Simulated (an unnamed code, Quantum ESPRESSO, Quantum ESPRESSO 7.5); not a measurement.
## 1T-ZrS2, layer by layer

Aim: screening, gap and ionisation potential of 1T-ZrS2 against the number of layers.

Calculated with Quantum ESPRESSO 7.5; plane-wave DFT, PBE, GBRV ultrasoft pseudopotentials (geometry by the unnamed code with PAW datasets; geometry under PBE and PBE-D3(BJ)).

**1. The structure**

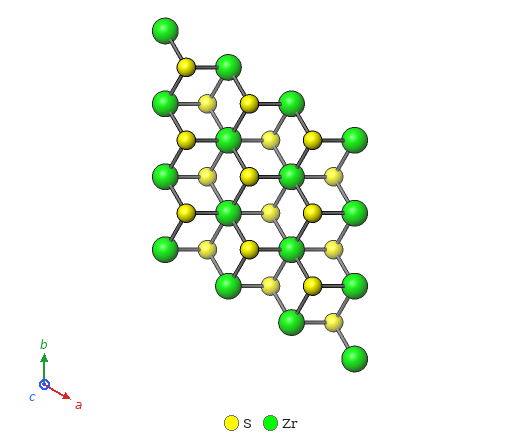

Start, viewed from above; sulfur yellow, zirconium green. 3×3×1 cells are drawn. Some periodic images of atoms are drawn too.

The cell holds 3 atoms: 2 S and 1 Zr. Its edges and angles: a = 3.680 Å, b = 3.680 Å, c = 20.151 Å, α = 90.0°, β = 90.0°, γ = 120.0°. It derives from ZrS2. Vacuum lies along c.

Structure file:

```cif
data_structure
_symmetry_space_group_name_H-M 'P 1'
_symmetry_Int_Tables_number 1
_cell_length_a 3.6800
_cell_length_b 3.6800
_cell_length_c 20.1508
_cell_angle_alpha 90.000
_cell_angle_beta 90.000
_cell_angle_gamma 120.000
_cell_volume 236.33
loop_
_atom_site_label
_atom_site_type_symbol
_atom_site_fract_x
_atom_site_fract_y
_atom_site_fract_z
_atom_site_occupancy
S1 S 0.66667 0.33333 0.42182 1
Zr2 Zr 0.00000 0.00000 0.50000 1
S3 S 0.33333 0.66667 0.57818 1
```

**2. Geometry from the unnamed code, 1 layer**

A relaxation in the unnamed code fixes the structure of this slab for the runs on it.

input.yaml

```yaml
crystal:
  lattice:
    - [3.68, 0.0, 0.0]
    - [-1.84, 3.1869734859, 0.0]
    - [0.0, 0.0, 20.1508041302]
  atoms:
    - { symbol: S, position: [0.6666666667, 0.3333333333, 0.4218193947] }
    - { symbol: Zr, position: [0.0, 0.0, 0.5] }
    - { symbol: S, position: [0.3333333333, 0.6666666667, 0.5781806053] }
kpoints:
  mp_grid: { grid: [12, 12, 1] }
hamiltonian:
  xc: pbe
scf:
  occupations: { method: fermi_dirac, width: 0.05 }
  convergence: { dr2_threshold: 1.0e-08 }
efield:
  axis: 3
  dipole_correction: true
  ramp_position: 0.97
  ramp_width: 0.04
relax:
  f_tol: 0.01
  cell: { fix: [c, alpha, beta] }
output:
  write_potential: true
  write_density: true
  volumetric_format: npy
```

Run with:

```console
dft run input.yaml --threads 4 --pin off --max-ram 8192MiB --backend cpu --events-out ev --progress --plain --runs-dir out
```

Numbers of over 12 decimals in the logs are rounded to 6 here.

What it wrote:

```text
Warning: relax.cell: scf.convergence.dr2_threshold = 1e-8 eV is looser than the 3e-10 eV advised for a relaxation that steers and ends on the stress (1e-10 eV for each atom of the cell: 3). What an SCF threshold leaves in a stress goes as its square root, and in the free energy as the threshold itself, and one threshold admits the most on a small cell: [figures from the program's tests cut] Set scf.convergence.dr2_threshold to 3e-10 eV or tighter. The threshold is an SCF's pass mark: one that does not reach it within its budget of iterations ends unconverged, or closes short of it on a stop that the run arms, and scf.convergence.dr2_threshold's page says what that costs each kind of run
Engine: dft, aarch64-unknown-linux-gnu
Pseudopotentials: kind: paw
Pseudopotential: S, paw, valence charge 6, recommended cutoff 420 eV (normal), S.paw
Pseudopotential: Zr, paw, valence charge 12, recommended cutoff 420 eV (normal), Zr.paw
Functional definition: PBE
  parameter kappa = 0.804
  parameter beta = 0.066725
  exchange = pbe_x(kappa = kappa, mu = beta*pi^2/3)
  correlation = pbe_c(beta = beta)
Crystal: 3 atoms, lattice volume = 236.330 Å³
Basis set: ecut = 420 eV, 4627 PW (Γ), exchange–correlation on 50×50×270 points (8 copies of the dense FFT grid, shifted against one another)
Bands: 16, of which v1, the nominal top of the filled ones, is band 12 counted from 1 (11 counted from 0)
Symmetry: 6 space group operations
k-points: 19 of 144 (time reversal used)
Non-local potential: S, projectors of the file, l = 0: 2, l = 1: 2, l = 2: 2
Non-local potential: Zr, projectors of the file, l = 0: 3, l = 1: 2, l = 2: 2, l = 3: 2
PAW form: soft (Blöchl's): semilocal exchange-correlation on the pseudo side does not see the compensation charge
PAW one-centre angular grid: S, 110 points (default); XC on 64 Gauss nodes
PAW one-centre angular grid: Zr, 590 points (default); XC on 64 Gauss nodes
Initial density: superposition of atomic densities (neutral atoms: chi_scale 0, normalization atom), corrected by the library's trained network
Initial wavefunctions: pseudopotential atomic-orbital guess
Functional: x = pbe(κ = 0.804, μ = 0.219515), c = pbe(β = 0.066725)
SCF iter   1: F=—  HF=-5992.478810 eV  |F-HF|=—  |Δ(HF+E_count)|=         —  Δρ=6.75e-4  dr2=3.05e-3  ethr=1.77e-3  p=0.000 e·Å  D=7.48e-5 V/Å  ΔV_dip=-0.00 eV  dr2_dipole=5.27e-9  V_vac-E_F(+/−)=5.82/5.82 eV  ⟨swp⟩=7.5  Hψ=1878  notcnv=0
efield: sawtooth ramp at fractional position 0.9700 (set: `efield.ramp_position`, or a place that a band, a saddle search or an elastic batch's reference lends), width 0.0400; the density the first Hamiltonian is built on has a dipole p = 0.000 e·Å; the dipole correction subtracts the counter field D = 7.48e-5 V/Å, which shifts the + side's vacuum level by -0.00 eV against the − side's; the planar-averaged density in the ramp window peaks in size at 1.2e-5 e/Å³
preconditioner: auto → none  [insulator: Δε(μ)=0.804 eV  Ē_g=7.368 eV  σ=0.050 eV  W_gap=1.00  n_scr=10 (ndim 8)  ℏωp=9.7 eV  f_vac=0.667  D(μ)=0.00/eV (n_scr^D=0)  ε∞_Penn≈2.7]
SCF iter   2: F=—  HF=-5992.481401 eV  |F-HF|=—  |Δ(HF+E_count)|=   2.59e-3  Δρ=7.08e-4  dr2=4.41e-3  ethr=1.27e-5  p=0.000 e·Å  D=2.99e-5 V/Å  ΔV_dip=-0.00 eV  dr2_dipole=4.31e-9  V_vac-E_F(+/−)=5.97/5.97 eV  ⟨swp⟩=2.8  Hψ=752  notcnv=0
SCF iter   3: F=—  HF=-5992.481096 eV  |F-HF|=—  |Δ(HF+E_count)|=   3.04e-4  Δρ=3.68e-4  dr2=9.04e-4  ethr=1.27e-5  p=0.000 e·Å  D=7.93e-6 V/Å  ΔV_dip=-0.00 eV  dr2_dipole=3.85e-9  V_vac-E_F(+/−)=5.94/5.94 eV  ⟨swp⟩=2.0  Hψ=418  notcnv=0
SCF iter   4: F=—  HF=-5992.481300 eV  |F-HF|=—  |Δ(HF+E_count)|=   2.03e-4  Δρ=1.24e-4  dr2=5.94e-5  ethr=3.77e-6  p=0.000 e·Å  D=3.07e-5 V/Å  ΔV_dip=-0.00 eV  dr2_dipole=2.84e-8  V_vac-E_F(+/−)=5.97/5.97 eV  ⟨swp⟩=2.2  Hψ=369  notcnv=0
SCF iter   5: F=—  HF=-5992.481613 eV  |F-HF|=—  |Δ(HF+E_count)|=   3.14e-4  Δρ=3.85e-5  dr2=8.26e-6  ethr=2.48e-7  p=-0.000 e·Å  D=-1.17e-4 V/Å  ΔV_dip=0.00 eV  dr2_dipole=8.38e-7  V_vac-E_F(+/−)=5.99/5.99 eV  ⟨swp⟩=2.2  Hψ=426  notcnv=0
SCF iter   6: F=—  HF=-5992.481710 eV  |F-HF|=—  |Δ(HF+E_count)|=   9.64e-5  Δρ=5.08e-5  dr2=5.48e-5  ethr=3.44e-8  p=0.001 e·Å  D=4.95e-4 V/Å  ΔV_dip=-0.01 eV  dr2_dipole=1.49e-5  V_vac-E_F(+/−)=5.99/6.00 eV  ⟨swp⟩=3.5  Hψ=599  notcnv=0  recentre
SCF iter   7: F=—  HF=-5992.481704 eV  |F-HF|=—  |Δ(HF+E_count)|=   5.72e-6  Δρ=5.99e-6  dr2=1.21e-7  ethr=3.44e-8  p=-0.000 e·Å  D=-1.68e-5 V/Å  ΔV_dip=0.00 eV  dr2_dipole=1.55e-8  V_vac-E_F(+/−)=6.00/6.00 eV  ⟨swp⟩=2.0  Hψ=405  notcnv=0
SCF iter   8: F=—  HF=-5992.481704 eV  |F-HF|=—  |Δ(HF+E_count)|=   2.47e-7  Δρ=2.48e-6  dr2=1.78e-8  ethr=5.05e-10  p=-0.000 e·Å  D=-7.22e-7 V/Å  ΔV_dip=0.00 eV  dr2_dipole=2.01e-10  V_vac-E_F(+/−)=6.00/6.00 eV  ⟨swp⟩=2.3  Hψ=517  notcnv=0
SCF iter   9: F=-5992.481704 eV  HF=-5992.481704 eV  |F-HF|=1.28e-8  |Δ(HF+E_count)|=   2.78e-8  Δρ=5.89e-7  dr2=6.74e-10  ethr=4.17e-11  p=-0.000 e·Å  D=-4.76e-7 V/Å  ΔV_dip=0.00 eV  dr2_dipole=1.14e-12  V_vac-E_F(+/−)=6.00/6.00 eV  ⟨swp⟩=9.4  Hψ=1996  notcnv=0
SCF 1 converged in 9 iterations: F = -5992.481704 eV  dr2 = 6.74e-10
  greatest PAW one-centre occupation: 0.995 electrons in one spin orbital (limit 2), on the Zr atom at site 1 (counted from 0), in its partial waves of l = 0
relax step   1: F+E_penalty+E_count = -5992.48170411 eV  Δ(F+E_penalty+E_count) = +0.000e0 eV  max|allowed force component| = 1.281e0 eV/Å  Δτ_max = 0.0000 Å  P = -1.754 GPa  Ω = 236.330 Å³  fix = [c, alpha, beta]  reactions: c -2.737 GPa  (9 SCF iters, accepted)
Crystal: 3 atoms, lattice volume = 235.498 Å³
Initial density: handed on by an earlier stage of this run
Initial wavefunctions: those handed on with the density
iter 1 solved again at ethr=1.10e-3 eV; its pass at ethr=3.10e-3 eV (dr2=2.64e-1 eV) is discarded
SCF iter   1: F=—  HF=-5992.653617 eV  |F-HF|=—  |Δ(HF+E_count)|=         —  Δρ=5.94e-3  dr2=3.17e-1  ethr=1.10e-3  p=-0.000 e·Å  D=-4.82e-7 V/Å  ΔV_dip=0.00 eV  dr2_dipole=4.15e-12  V_vac-E_F(+/−)=6.07/6.07 eV  ⟨swp⟩=1.0  Hψ=2439  notcnv=0
efield: sawtooth ramp at fractional position 0.9700 (set: `efield.ramp_position`, or a place that a band, a saddle search or an elastic batch's reference lends), width 0.0400; the density the first Hamiltonian is built on has a dipole p = -0.000 e·Å; the dipole correction subtracts the counter field D = -4.82e-7 V/Å, which shifts the + side's vacuum level by +0.00 eV against the − side's; the planar-averaged density in the ramp window peaks in size at 2.3e-7 e/Å³
[...]
SCF iter   7: F=—  HF=-5992.644978 eV  |F-HF|=—  |Δ(HF+E_count)|=   4.96e-8  Δρ=1.09e-5  dr2=2.37e-6  ethr=7.44e-9  p=-0.000 e·Å  D=-1.09e-4 V/Å  ΔV_dip=0.00 eV  dr2_dipole=5.97e-7  V_vac-E_F(+/−)=5.90/5.90 eV  ⟨swp⟩=2.2  Hψ=404  notcnv=0
SCF iter   8: F=—  HF=-5992.644978 eV  |F-HF|=—  |Δ(HF+E_count)|=   2.76e-7  Δρ=4.60e-6  dr2=4.15e-7  ethr=7.44e-9  p=-0.000 e·Å  D=-4.53e-5 V/Å  ΔV_dip=0.00 eV  dr2_dipole=1.06e-7  V_vac-E_F(+/−)=5.90/5.90 eV  ⟨swp⟩=1.4  Hψ=311  notcnv=0
SCF iter   9: F=—  HF=-5992.644978 eV  |F-HF|=—  |Δ(HF+E_count)|=   5.31e-8  Δρ=9.80e-7  dr2=1.48e-8  ethr=1.73e-9  p=-0.000 e·Å  D=-7.28e-6 V/Å  ΔV_dip=0.00 eV  dr2_dipole=3.38e-9  V_vac-E_F(+/−)=5.90/5.90 eV  ⟨swp⟩=1.9  Hψ=336  notcnv=0
SCF iter  10: F=-5992.644978 eV  HF=-5992.644978 eV  |F-HF|=8.19e-11  |Δ(HF+E_count)|=   2.02e-9  Δρ=9.98e-8  dr2=9.84e-11  ethr=4.17e-11  p=-0.000 e·Å  D=-1.16e-6 V/Å  ΔV_dip=0.00 eV  dr2_dipole=2.57e-11  V_vac-E_F(+/−)=5.90/5.90 eV  ⟨swp⟩=9.0  Hψ=1905  notcnv=0
SCF 3 converged in 10 iterations: F = -5992.644978 eV  dr2 = 9.84e-11
relax step   3: F+E_penalty+E_count = -5992.64497787 eV  Δ(F+E_penalty+E_count) = -6.035e-2 eV  max|allowed force component| = 5.594e-2 eV/Å  Δτ_max = 0.0704 Å  P = -0.121 GPa  Ω = 237.644 Å³  energy of the carried Pulay correction = -3.236e-5 eV  fix = [c, alpha, beta]  reactions: c -0.110 GPa  (10 SCF iters, accepted)
[...]
relax step   4: F+E_penalty+E_count = -5992.64539717 eV  Δ(F+E_penalty+E_count) = -4.193e-4 eV  max|allowed force component| = 2.866e-3 eV/Å  Δτ_max = 0.0030 Å  P = -0.013 GPa  Ω = 237.133 Å³  energy of the carried Pulay correction = -1.980e-5 eV  fix = [c, alpha, beta]  reactions: c -0.006 GPa  (7 SCF iters, accepted)
Initial wavefunctions: pseudopotential atomic-orbital guess (no wavefunctions were taken with the density)
iter 1 solved again at ethr=1.00e-6 eV; its pass at ethr=3.10e-3 eV (dr2=2.40e-4 eV) is discarded
SCF iter   1: F=—  HF=-5992.645367 eV  |F-HF|=—  |Δ(HF+E_count)|=         —  Δρ=3.27e-6  dr2=4.61e-9  ethr=1.00e-6  p=0.000 e·Å  D=2.37e-6 V/Å  ΔV_dip=-0.00 eV  dr2_dipole=3.24e-10  V_vac-E_F(+/−)=5.89/5.89 eV  ⟨swp⟩=3.4  Hψ=2828  notcnv=0
efield: sawtooth ramp at fractional position 0.9700 (set: `efield.ramp_position`, or a place that a band, a saddle search or an elastic batch's reference lends), width 0.0400; the density the first Hamiltonian is built on has a dipole p = 0.000 e·Å; the dipole correction subtracts the counter field D = 2.37e-6 V/Å, which shifts the + side's vacuum level by -0.00 eV against the − side's; the planar-averaged density in the ramp window peaks in size at 2.9e-7 e/Å³
eigensolver tolerance schedule: the retry pair's looser diagonalisation over-reported the residual by 52082.91 of it (diagonalisation noise at an unbounded share of the residual, at the tolerance the schedule requests for it); recorded, not acted on — ethr = c·dr2/N_el stays at c = 1.0e-1
preconditioner: auto → none  [insulator: Δε(μ)=1.203 eV  Ē_g=7.683 eV  σ=0.050 eV  W_gap=1.00  n_scr=10 (ndim 8)  ℏωp=9.6 eV  f_vac=0.678  D(μ)=0.00/eV (n_scr^D=0)  ε∞_Penn≈2.6]
SCF iter   2: F=—  HF=-5992.645422 eV  |F-HF|=—  |Δ(HF+E_count)|=   5.51e-5  Δρ=1.76e-6  dr2=1.51e-8  ethr=1.92e-11  p=-0.000 e·Å  D=-8.74e-6 V/Å  ΔV_dip=0.00 eV  dr2_dipole=3.64e-9  V_vac-E_F(+/−)=5.89/5.89 eV  ⟨swp⟩=14.7  Hψ=2892  notcnv=0
SCF iter   3: F=-5992.645425 eV  HF=-5992.645423 eV  |F-HF|=2.72e-6  |Δ(HF+E_count)|=   9.40e-7  Δρ=1.38e-6  dr2=7.31e-9  ethr=1.92e-11  p=0.000 e·Å  D=5.71e-6 V/Å  ΔV_dip=-0.00 eV  dr2_dipole=1.76e-9  V_vac-E_F(+/−)=5.89/5.89 eV  ⟨swp⟩=6.9  Hψ=1945  notcnv=0
SCF 5 converged in 3 iterations: F = -5992.645425 eV  dr2 = 7.31e-9
relax step   5: F+E_penalty+E_count = -5992.64542543 eV  Δ(F+E_penalty+E_count) = -2.826e-5 eV  max|allowed force component| = 2.917e-3 eV/Å  Δτ_max = 0.0000 Å  P = -0.012 GPa  Ω = 237.133 Å³  fix = [c, alpha, beta]  reactions: c -0.006 GPa  stress off target by 1.58e-2 GPa on what of the cell is left free  SCF on the basis re-selected at this cell (its energy is not comparable with the rows above)  (3 SCF iters)
basis re-selected at this cell: Δ(F+E_penalty+E_count) = -2.826e-5 eV, ΔP = +0.001 GPa vs the last step (what re-selecting the basis moved, of the pressure what is left beyond the Pulay correction that the steps carried, after the strain that the cell walked since its last selection, with what the two solves' SCF thresholds leave and, on support functions, any second-order correction that the steps lacked; it is no m [...]
WARN: The input density's exchange-correlation potential varies sharply where the density is thin. Do not read a vacuum level from v_tot or v_xc, or from such a field of the output density. On a cell that repeats whose density bears no net charge and no dipole along the vacuum's axis use v_es (v_loc + v_h of the components); under efield.dipole_correction with no amplitude use v_es + v_field, which holds any external [...]
SCF converged after 3 iterations
Free energy (F): -5992.645425 eV
Harris-Foulkes:  -5992.645423 eV  (|F-HF|=2.72e-6)
Internal energy: -5992.645425 eV  (E = F + TS)
E sigma→0 (E₀):  -5992.645425 eV
Entropy (-TS):   -0.000000 eV (-0.000 meV/atom)
Fermi energy:    -2.047022 eV
Dipole field:    D = -0.000046 V/Å  (p = -0.000060 e·Å, saw-weighted, corrected)
Work function:   Φ+ = 5.8936 eV   Φ− = 5.8927 eV
Levels:          The Fermi level and band energies are counted from a zero that moves with the ramp; work functions are not
--- Per-component energies (eV) ---
  E_band       = -393.439694
  E_kinetic    = 545.584250
  E_local      = -10499.905888  (includes V_loc(G=0)·N_el)
  E_nonlocal   = 134.492323
  E_hartree    = 4940.924887
  E_xc         = -356.416040
  E_vxc        = -366.321180  (∫ρ·V_xc dr)
  E_paw        = -4153.772713  (= ΣΔE_a)
  E_vpaw       = -89.138283  (= ΣTr[D̂ρ^β])
  E_aug_tail   = 0.000027  (compensation charges beyond the density's cutoff)
  E_efield     = 0.000000  (sawtooth field / dipole correction)
  E_vefield    = 0.000223  (∫n·V_field dr)
  E_ewald      = 3396.447729
  E_smearing   = -0.000000  (= −TS)
  E_closure    = -0.000000  (closes the sum)
  Σ components = -5992.645425   (vs F -5992.645425, Δ=0.00e0)
--- Forces (eV/Å), atoms counted from 1 ---
  atom   1  S     -0.00000000    -0.00000000     0.00292845
  atom   2  Zr     0.00000000    -0.00000000    -0.00006705
  atom   3  S      0.00000000     0.00000000    -0.00282770
  max |Σ_I F_I| component: 3.37e-5 eV/Å
--- Stress (GPa, compression-positive) ---
       -0.015763       0.000000       0.000000
        0.000000      -0.015763      -0.000000
        0.000000      -0.000000      -0.005582
  P = ⅓ Tr σ = -0.0124 GPa (-0.124 kbar)
--- Band table (eV; the first three rows and the last of 19) ---
  k-point 0: bands = [... 8 lower, -5.2228, -3.4060, -2.6243, -2.6243, -0.9320, -0.9320, 0.0142, 2.6060]
  k-point 1: bands = [... 8 lower, -5.1801, -3.2492, -3.0765, -2.8216, -0.8604, -0.6904, 0.1106, 2.2456]
  k-point 2: bands = [... 8 lower, -5.0746, -3.9820, -3.1805, -3.0063, -0.9078, -0.2164, 0.3559, 1.8622]
  k-point 18: bands = [... 8 lower, -5.6595, -4.3745, -4.3744, -4.1314, -0.2388, 0.5453, 0.5453, 2.6731]
--- Relaxed structure (4 steps of the walk, 4 accepted, 1 SCFs on fresh bases) ---
  F+E_penalty+E_count = -5992.64542543 eV   max|allowed force component| = 2.917e-3 eV/Å   (the final SCF, on the basis selected at the relaxed cell)
  cell:  # Å, volume = 237.1332 Å³
    - [3.686249, 2.3125478274004327e-19, 0]
    - [-1.843124, 3.192385, 0]
    - [0, 0, 20.1508041302]
  atoms:
    - { symbol: S, position: [0.666667, 0.333333, 0.428147] }
    - { symbol: Zr, position: [0, 0, 0.500000] }
    - { symbol: S, position: [0.333333, 0.666667, 0.571853] }
```

It took 7.6 s on 4 threads of Arm Neoverse V2, shared host; peak memory 0.49 GiB; 29 s of CPU time.

Step by step:

```
step  energy less that of the first step (eV)  largest force component (eV/Å)  pressure (GPa)  volume (Å³)
   1                                   0.0000                          1.2811           -1.75       236.33
   2                                  -0.1029                          0.8317            1.31       235.50
   3                                  -0.1633                          0.0559           -0.12       237.64
   4                                  -0.1637                          0.0029           -0.01       237.13
  5*                                  -0.1637                          0.0029           -0.01       237.13
```

Relaxation steps marked * repeat the geometry before them on a plane-wave basis chosen anew for their cell, so energy and pressure can jump there.

Forces are held to the 6 operations that the run works with; a distortion that breaks them can't arise in this run.

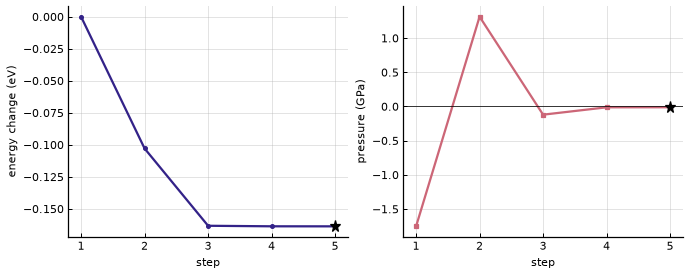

Energy and pressure along the relaxation. Stars mark steps on a basis chosen anew.

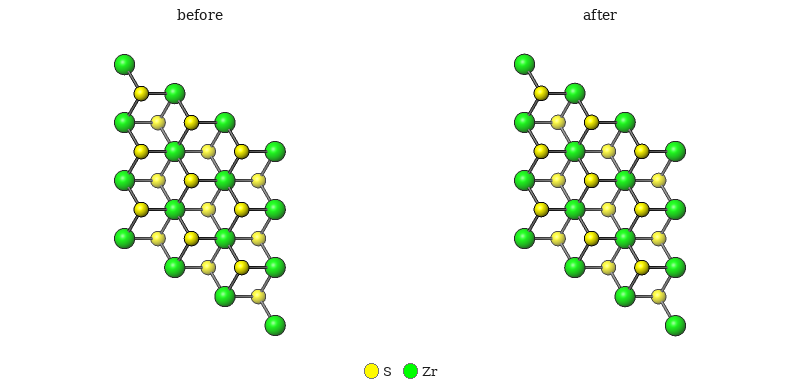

Before and after, at one scale.

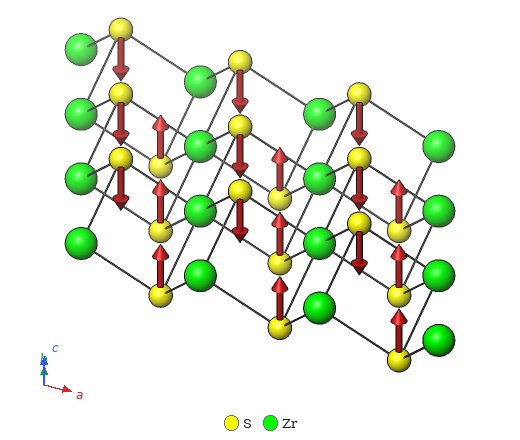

Displacements in the relaxation, exaggerated, measured against the changing cell; the longest in the cell stands for 0.13 Å. 3×3×1 cells are drawn. Some periodic images of atoms are drawn too.

```
cell as run  before  after  change
      a (Å)   3.680  3.686  +0.2 %
      b (Å)   3.680  3.686  +0.2 %
```

The atoms that moved most (Å, along periodic axes as changes of fractional coordinates times the final cell, across vacuum about the mean position):

```
atom     dx     dy      dz  length
  S3  0.000  0.000  -0.128   0.128
  S1  0.000  0.000   0.128   0.128
```

The relaxed structure:

```xyz
3
Lattice="3.6862 0.0000 0.0000 -1.8431 3.1924 0.0000 0.0000 0.0000 20.1508" Properties=species:S:1:pos:R:3
S     1.8431    1.0641    8.6275
Zr    0.0000    0.0000   10.0754
S     0.0000    2.1283   11.5233
```

Numbers from this step:

| Property | Result |
| --- | --- |
| free energy | -5992.6454 eV |
| Fermi energy | -2.047 eV |
| gap by band count | 1.203 eV |
| symmetry operations | 6 |
| dipole along the normal | -6.04e-5 e·Å |
| vacuum level at the upper face over a Fermi level inside the gap | 5.894 eV |
| vacuum level at the lower face over a Fermi level inside the gap | 5.893 eV |

(Part 1 of 8 ends here.)

[Logs are printed without paths, hosts, clocks, repeated set-up lines and the standing remarks that a program may print on its own settings, such as how far it seeks lower states.]

[Hosts, paths, dates, database ids (printed as entryN), source tags and the programs' standing remarks are cut or masked in the printed files.]

[Maps of the electrostatic potential energy from the unnamed code leave out the sawtooth potential of an applied field or a dipole correction, so their vacuum need not be flat; planar profiles and work functions include it.]
